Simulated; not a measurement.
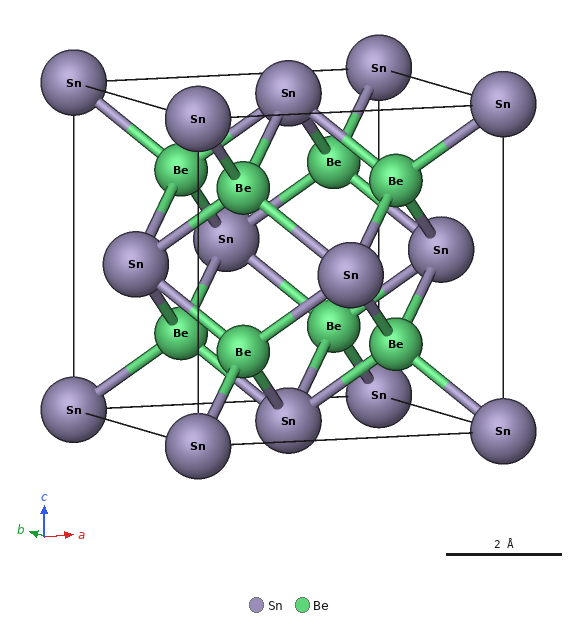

The structure as given in the input (ball-and-stick view of the cell 4 times as large as that of the calculation, set on its symmetry axes, seen slightly off an axis). An atom can appear more than once, as a periodic image. Near neighbours in the periodic cell (some may lie outside the picture): Sn has 8 Be at 2.49 Å; Be has 4 Sn at 2.49 Å.

Run report: Be₂Sn, single-point calculation

System: Be₂Sn (Fm-3m, 3 atoms in the cell).
Method: DFT PBEsol, scalar-relativistic, plane waves, PAW, no spin polarisation.

### Input
```yaml
crystal:
  lattice:
    - [0.0, 2.8775710116, 2.8775710116]
    - [2.8775710116, 0.0, 2.8775710116]
    - [2.8775710116, 2.8775710116, 0.0]
  atoms:
    - { symbol: Sn, position: [0.0, 0.0, 0.0] }
    - { symbol: Be, position: [0.25, 0.25, 0.25] }
    - { symbol: Be, position: [0.75, 0.75, 0.75] }
basis:
  ecutwfc: 420
kpoints:
  mp_grid: { grid: [6, 6, 6] }
hamiltonian:
  xc: pbesol
scf:
  occupations: { method: gaussian, width: 0.05 }
output:
  forces: true
  stress: true
  eigenvalues: true
```

Run on 1 thread of AMD EPYC (Zen 3), 192 GiB of memory available, shared host.

Run as:
```bash
dft run input.yaml --threads 1 --pin off --max-ram 1228MiB --backend cpu --events-out ev --progress --plain --runs-dir out
```

### The program's output
```
Engine: dft, x86_64-unknown-linux-gnu
Pseudopotentials: kind: paw
Pseudopotential: Sn, paw, valence charge 14, recommended cutoff 420 eV (normal), Sn.paw
Pseudopotential: Be, paw, valence charge 2, recommended cutoff 420 eV (normal), Be.paw
Functional definition: PBEsol
  exchange = pbesol_x
  correlation = pbesol_c
Crystal: 3 atoms, lattice volume = 47.655 Å³
Basis set: ecut = 420 eV, 941 PW (Γ), exchange–correlation on 60×60×60 points (8 copies of the dense FFT grid, shifted against one another)
Bands: 13, of which v1, the nominal top of the filled ones, is band 9 counted from 1 (8 counted from 0)
Symmetry: 48 space group operations
Space group: Fm-3m (ITA 225), of the structure as read, at distance tolerance 3.6e-5 Å
k-points: 16 of 216
Non-local potential: Sn, projectors of the file, l = 0: 2, l = 1: 2, l = 2: 2, l = 3: 2
Non-local potential: Be, projectors of the file, l = 0: 2, l = 1: 2, l = 2: 1
PAW form: soft (Blöchl's): semilocal exchange-correlation on the pseudo side does not see the compensation charge
PAW frozen core: Sn, regenerated for the run's functional, and the local potential with it (the file was generated under x = pbe(κ = 0.804, μ = 0.2195149727645171), c = pbe(β = 0.06672455060314922))
PAW frozen core: Be, regenerated for the run's functional, and the local potential with it (the file was generated under x = pbe(κ = 0.804, μ = 0.2195149727645171), c = pbe(β = 0.06672455060314922))
PAW one-centre angular grid: Sn, 590 points (default); XC on 64 Gauss nodes
PAW one-centre angular grid: Be, 110 points (default); XC on 64 Gauss nodes
Initial density: superposition of atomic densities (neutral atoms: chi_scale 0, normalization atom), corrected by the library's trained network
Initial wavefunctions: pseudopotential atomic-orbital guess
Functional: x = pbesol(κ = 0.804, μ = 0.12345679012345678), c = pbesol(β = 0.046)
SCF iter   1: F=—  HF=-6128.909007 eV  |F-HF|=—  |Δ(HF+E_count)|=         —  Δρ=3.79e-3  dr2=8.35e-3  ethr=1.77e-3  ⟨swp⟩=5.9  Hψ=1243  notcnv=0
preconditioner: auto → none  [insulator: Δε(μ)=0.077 eV  Ē_g=17.413 eV  σ=0.050 eV  W_gap=0.71  n_scr=14 (ndim 8)  ℏωp=22.8 eV  f_vac=0.005  D(μ)=1.06/eV (n_scr^D=8)  ε∞_Penn≈2.7]
SCF iter   2: F=—  HF=-6128.906663 eV  |F-HF|=—  |Δ(HF+E_count)|=   2.34e-3  Δρ=1.99e-3  dr2=1.75e-3  ethr=4.64e-5  ⟨swp⟩=1.6  Hψ=356  notcnv=0
SCF iter   3: F=—  HF=-6128.906633 eV  |F-HF|=—  |Δ(HF+E_count)|=   2.98e-5  Δρ=9.16e-4  dr2=4.96e-4  ethr=9.75e-6  ⟨swp⟩=2.0  Hψ=358  notcnv=0
SCF iter   4: F=—  HF=-6128.906380 eV  |F-HF|=—  |Δ(HF+E_count)|=   2.53e-4  Δρ=2.32e-4  dr2=2.14e-5  ethr=2.76e-6  ⟨swp⟩=2.0  Hψ=345  notcnv=0
SCF iter   5: F=—  HF=-6128.906390 eV  |F-HF|=—  |Δ(HF+E_count)|=   1.03e-5  Δρ=1.82e-4  dr2=1.22e-5  ethr=1.19e-7  ⟨swp⟩=2.0  Hψ=350  notcnv=0
SCF iter   6: F=—  HF=-6128.906385 eV  |F-HF|=—  |Δ(HF+E_count)|=   5.09e-6  Δρ=8.95e-5  dr2=3.05e-6  ethr=6.78e-8  ⟨swp⟩=2.0  Hψ=328  notcnv=0
SCF iter   7: F=—  HF=-6128.906384 eV  |F-HF|=—  |Δ(HF+E_count)|=   1.50e-6  Δρ=2.53e-5  dr2=2.36e-7  ethr=1.70e-8  ⟨swp⟩=2.4  Hψ=317  notcnv=0
SCF iter   8: F=-6128.906384 eV  HF=-6128.906384 eV  |F-HF|=3.02e-9  |Δ(HF+E_count)|=   1.14e-7  Δρ=3.24e-6  dr2=2.95e-9  ethr=5.56e-10  ⟨swp⟩=5.3  Hψ=831  notcnv=0
SCF 1 converged in 8 iterations: F = -6128.906384 eV  dr2 = 2.95e-9
  greatest PAW one-centre occupation: 0.990 electrons in one spin orbital (limit 2), on the Sn atom at site 0 (counted from 0), in its partial waves of l = 2
SCF converged after 8 iterations
Free energy (F): -6128.906384 eV
Harris-Foulkes:  -6128.906384 eV  (|F-HF|=3.02e-9)
Internal energy: -6128.904680 eV  (E = F + TS)
E sigma→0 (E₀):  -6128.905532 eV
Entropy (-TS):   -0.001703 eV (-0.568 meV/atom)
Fermi energy:    8.765902 eV
--- Per-component energies (eV) ---
  E_band       = -93.904231
  E_kinetic    = 226.701056
  E_local      = -1084.240969  (includes V_loc(G=0)·N_el)
  E_nonlocal   = -21.369874
  E_hartree    = 641.933769
  E_xc         = -416.527367
  E_vxc        = -136.468095  (∫ρ·V_xc dr)
  E_paw        = -4182.337995  (= ΣΔE_a)
  E_vpaw       = -362.396094  (= ΣTr[D̂ρ^β])
  E_aug_tail   = -0.000001  (compensation charges beyond the density's cutoff)
  E_ewald      = -1293.367202
  E_core_change = 0.303902  (= ΣΔE_core)
  E_smearing   = -0.001703  (= −TS)
  E_closure    = -0.000000  (closes the sum)
  Σ components = -6128.906384   (vs F -6128.906384, Δ=0.00e0)
--- Forces (eV/Å), atoms counted from 1 ---
  atom   1  Sn    -0.00000000    -0.00000000     0.00000000
  atom   2  Be     0.00000000    -0.00000000     0.00000000
  atom   3  Be    -0.00000000    -0.00000000     0.00000000
  max |Σ_I F_I| component: 1.85e-17 eV/Å
--- Stress (GPa, compression-positive) ---
        0.000662      -0.000000      -0.000000
        0.000000       0.000662      -0.000000
       -0.000000      -0.000000       0.000662
  P = ⅓ Tr σ = 0.0007 GPa (0.007 kbar)
--- Band table (eV; the first three rows and the last of 16) ---
  k-point 0: bands = ["-12.5933", "-12.5933", "-12.5933", "-12.4959", "-12.4959", "-2.4431", "9.7710", "9.7710", "9.7710", "10.0050", "10.0050", "10.0050", "12.8692"]
  k-point 1: bands = ["-12.5901", "-12.5872", "-12.5872", "-12.4957", "-12.4957", "-2.1174", "6.6967", "8.6880", "8.6880", "10.9682", "10.9682", "11.0734", "13.3927"]
  k-point 2: bands = ["-12.5839", "-12.5768", "-12.5768", "-12.4935", "-12.4935", "-1.1895", "3.7399", "7.9478", "7.9478", "10.7631", "10.7631", "10.9742", "13.2171"]
  k-point 15: bands = ["-12.5895", "-12.5598", "-12.5448", "-12.5093", "-12.4850", "0.6938", "3.1922", "4.3570", "4.7192", "10.2917", "11.5303", "13.4181", "15.6194"]
```

### Results in brief

| quantity | value |
| --- | --- |
| outcome | converged |
| space group (tolerance 0.01 Å) | Fm-3m (225) |
| electrons treated | 18 |
| free energy | −6128.9064 eV |
| Fermi energy | 8.766 eV |
| gap on the k-point mesh | none (metallic) |
| pressure | 0.00 GPa |
| largest force (length of the vector) | under 0.001 eV/Å |
| wall time | 1.2 s |
| peak memory | 0.35 GiB |
